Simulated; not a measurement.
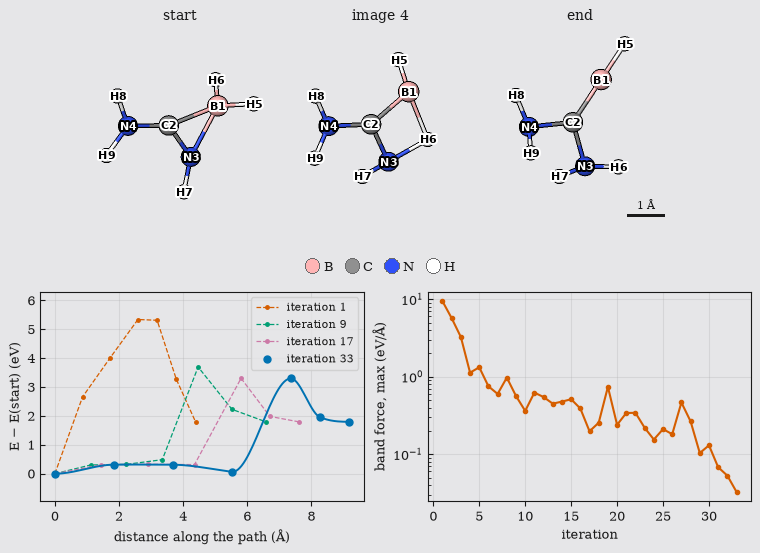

A search for the minimum-energy path of CH₅BN₂ by the nudged elastic band. Images are numbered from 0 (start) to 6 (end). The plot follows the band through its iterations. Style: ball-and-stick. Shown at a tilt.

These are results of RKS BHLYP-D4/def2-SVP, not measurements. Run with 5 movable images; climbing image; force threshold 0.05 eV/Å; iteration limit 60; starting path through a guess of the saddle point.

**How did the profile develop, and is the result final?**

The run is converged, with reservations. The band converged in 33 iterations. The largest component of the band force went from 9.4 to 0.033 eV/Å. The climbing image converged on the top of the path. Its vibrational analysis gives one imaginary mode (1920i cm⁻¹), as a transition state must have. The first iteration put the highest image at 5.34 eV. The energy climbs by 3.30 eV to image 4 and then falls by 1.50 eV, so the end point sits at +1.80 eV. The profile has 2 maxima (images 1, 4) with a dip at image 3 (+0.07 eV), so the process runs in steps.

Wall-clock times: BHLYP-D4/def2-SVP vibrational analysis, 1.7 min; BHLYP-D4/def2-SVP path search (9 atoms), 6.9 min. They ran on one thread of Arm Neoverse V1. The times give a sense of scale, and aren't a controlled comparison. The hosts were shared with other jobs. The program was a development build.
